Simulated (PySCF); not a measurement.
## Electronic structure of C₃H₁₀N₂O₂Si₃ in real space

```xyz
20

O     4.7007    0.3178   -1.2152
C     4.3112   -0.1295   -0.1653
N     3.0223   -0.1051    0.2009
Si    1.8722    0.6134   -0.9073
O     0.5041    0.5054   -0.0576
Si   -1.1149    0.6835   -0.0749
C    -2.0244   -0.5691   -1.1390
C    -2.9062   -1.3316   -0.4946
Si   -3.0416   -1.0248    1.3578
N    -1.7630    0.1468    1.4320
H     4.9935   -0.5933    0.5715
H     2.7552   -0.4960    1.0902
H     2.1916    2.0188   -1.1164
H     1.7793   -0.1945   -2.1160
H    -1.3773    2.0882   -0.3830
H    -1.8641   -0.6672   -2.2053
H    -3.4914   -2.0820   -1.0112
H    -4.3281   -0.4300    1.7404
H    -2.7313   -2.1933    2.1883
H    -1.4929    0.5696    2.3015
```

Geometry: GFN2-xTB.

The calculation used PySCF 2.14.0, PBE0/pcSseg-1, SCF density, gas phase, non-relativistic.

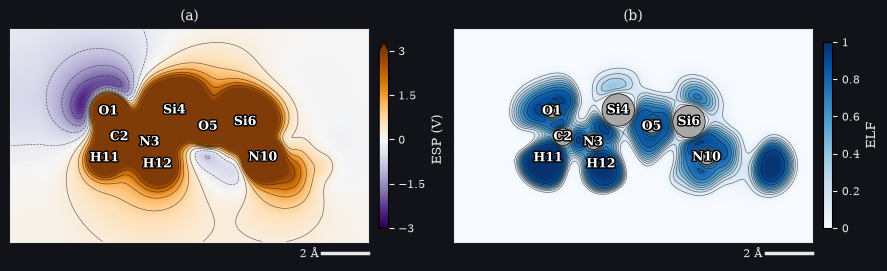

Figure 1. (a) molecular electrostatic potential; (b) electron localisation function on the plane of atoms N3, Si4 and O5. Grey discs cover the atomic cores in the ELF map.

Q: What do the fields say about this system?

A:
- The plane passes through O, C, N, Si and H nuclei.
- C–O (1.21 Å): the ELF peaks at about 0.85 between the atoms (a multiple bond).
- C–N (1.34 Å): the ELF peaks at about 0.90 between the atoms: a covalent bond.
- Si–O (1.61 Å): the ELF peaks at about 0.85 between the atoms (a polar covalent bond).
- Si–N (1.73 Å): the ELF peaks at about 0.90 between the atoms (a shared but strongly polarised pair).
- N–H (1.01 Å): the ELF climbs to about 1 towards the hydrogen, as it does in any bond to H; an ordinary covalent bond to hydrogen.
- The ELF also peaks beside O5 and O1, away from the bonds: lone-pair regions.
- In this plane, outside the dense part of the molecule, the potential is most negative (−2.4 V) near O1.

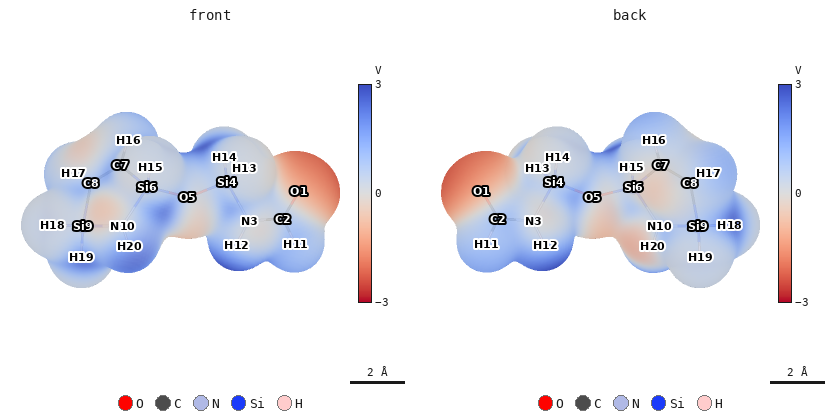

Figure 2. The molecular electrostatic potential painted on the density surface at 0.004 e/bohr³, seen from the front and from behind; red is negative and blue positive.

Q: Describe the electrostatic potential map.

A: The most negative region (about −2.2 V) lies over O1, the most positive (about +2.7 V) over Si4 and H12. O1 is a likely acceptor of a hydrogen bond.

Q: How polar is the molecule by this calculation?

A: Its dipole moment is 3.70 D.

The PBE0/pcSseg-1 NMR shielding run behind this (20 atoms in its input) took 3.5 min of wall time on one thread of Intel Xeon at 2.7 GHz, with a peak memory of 1.1 GiB. The host was shared with other jobs.
